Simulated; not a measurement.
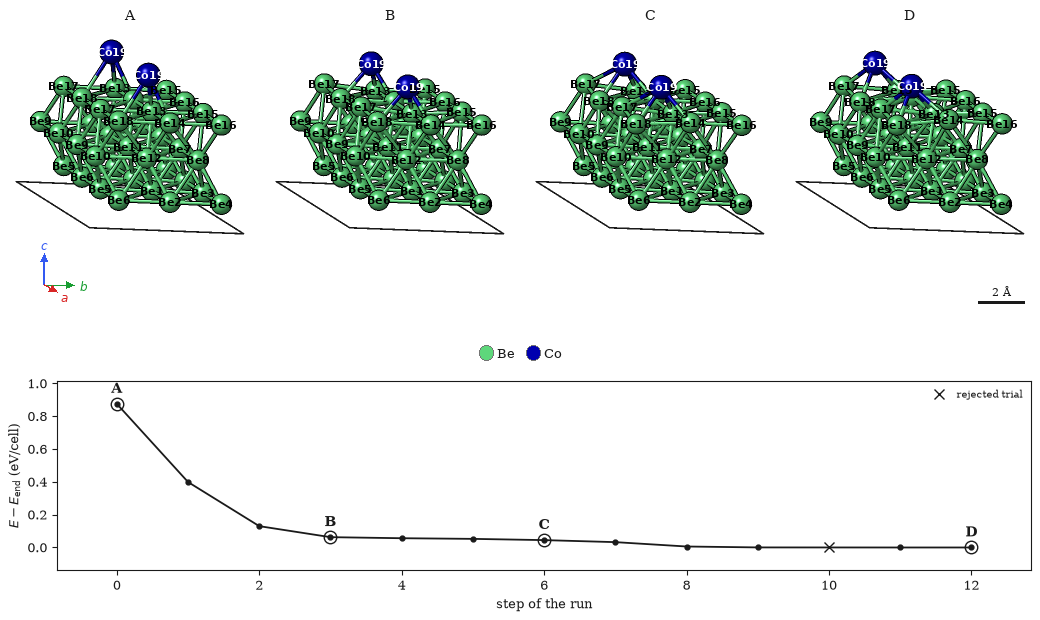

Frames of a constrained relaxation of a slab of composition Be₁₈Co, marked on the history of the run. Style: ball-and-stick. Shown: the 2 × 1 repeat of the cell, outlined in the plane, without the vacuum (origin shifted), slightly off an axis.

It is Co on Be(0001), set down by a guess. The run was meant to prepare an end point of a later path (adatom hop) calculation, from a guessed geometry; whether the relaxed structure still is that end point isn't judged here. 6 atoms are held fixed.

Computed with DFT LDA, scalar-relativistic, plane waves, PAW.

Input
```yaml
crystal:
  lattice:
    - [4.58, 0.0, 0.0]
    - [3.435, 5.949595, 0.0]
    - [0.0, 0.0, 14.58843]
  atoms:
    - { symbol: Be, position: [0.0, 0.0, 0.0685475] }
    - { symbol: Be, position: [0.5, 0.0, 0.0685475] }
    - { symbol: Be, position: [0.0, 0.3333333, 0.0685475] }
    - { symbol: Be, position: [0.5, 0.3333333, 0.0685475] }
    - { symbol: Be, position: [0.0, 0.6666667, 0.0685475] }
    - { symbol: Be, position: [0.5, 0.6666667, 0.0685475] }
    - { symbol: Be, position: [-0.1666667, 0.2222222, 0.1915364] }
    - { symbol: Be, position: [0.3333333, 0.2222222, 0.1915364] }
    - { symbol: Be, position: [-0.1666667, 0.5555556, 0.1915364] }
    - { symbol: Be, position: [0.3333333, 0.5555556, 0.1915364] }
    - { symbol: Be, position: [-0.1666667, 0.8888889, 0.1915364] }
    - { symbol: Be, position: [0.3333333, 0.8888889, 0.1915364] }
    - { symbol: Be, position: [0.0, 0.0, 0.3145253] }
    - { symbol: Be, position: [0.5, 0.0, 0.3145253] }
    - { symbol: Be, position: [0.0, 0.3333333, 0.3145253] }
    - { symbol: Be, position: [0.5, 0.3333333, 0.3145253] }
    - { symbol: Be, position: [0.0, 0.6666667, 0.3145253] }
    - { symbol: Be, position: [0.5, 0.6666667, 0.3145253] }
    - { symbol: Co, position: [0.3042686, 0.905216, 0.4475074], spin: 1.0 }
magnetization:
  spin_polarized: true
basis:
  ecutwfc: 420.0
kpoints:
  mp_grid: { grid: [6, 4, 1] }
hamiltonian:
  xc: lda
scf:
  occupations: { method: gaussian, width: 0.05 }
  lower_state_search: "off"
relax:
  f_tol: 0.03
  max_steps: 60
  adjacent_minimum: "off"
  constraints: [{ sites: [0, 1, 2, 3, 4, 5] }]
output:
  write_density: true
  write_potential: true
  elf: true
  volumetric_format: npy
```

Command:
```bash
dft run input.yaml --threads 2 --pin off --max-ram 5120MiB --backend cpu --events-out ev --progress --plain --runs-dir out
```

What happens along the run?

Answer. The atom that moves furthest is Co19 (1.04 Å at 54° to the normal (−c side)). By element the largest moves are Co 1.04 Å, Be 0.22 Å. The lattice vectors keep their values. Some distances before and after: Be17–Co19 3.267 → 2.183 Å, Be18–Co19 2.405 → 1.972 Å, Be13–Be18 2.290 → 2.608 Å, Be13–Co19 2.285 → 1.983 Å. New near contacts form: Be17–Co19 (3.27 → 2.18 Å). Bond angles that change, for instance: Be13–Co19–Be18 58.4° → 82.5°, Be14–Co19–Be18 57.4° → 62.7°, Be13–Co19–Be14 59.0° → 63.2°. After 11 accepted moves (12 points after the start) the energy has fallen by 0.876 eV per cell of the calculation. The largest force component left free by the constraints goes from 2.7 to 0.019 eV/Å. The line search rejected the trial step at point 10 of the run, counted from 0. The run took 6.3 min on 2 threads of Arm Neoverse V1, with other jobs on the host, peak memory 0.91 GiB. From step 0 to 3: Co19 moves most (0.52 Å), energy −0.813 eV per cell of the calculation. From step 3 to 6: Co19 moves most (0.31 Å), energy −18.0 meV per cell of the calculation. From step 6 to 12: Co19 moves most (0.56 Å), energy −45.0 meV per cell of the calculation.

Limits of the set-up: the periodic images lie only 4.6 Å apart, so the values are limited by the cell's size.
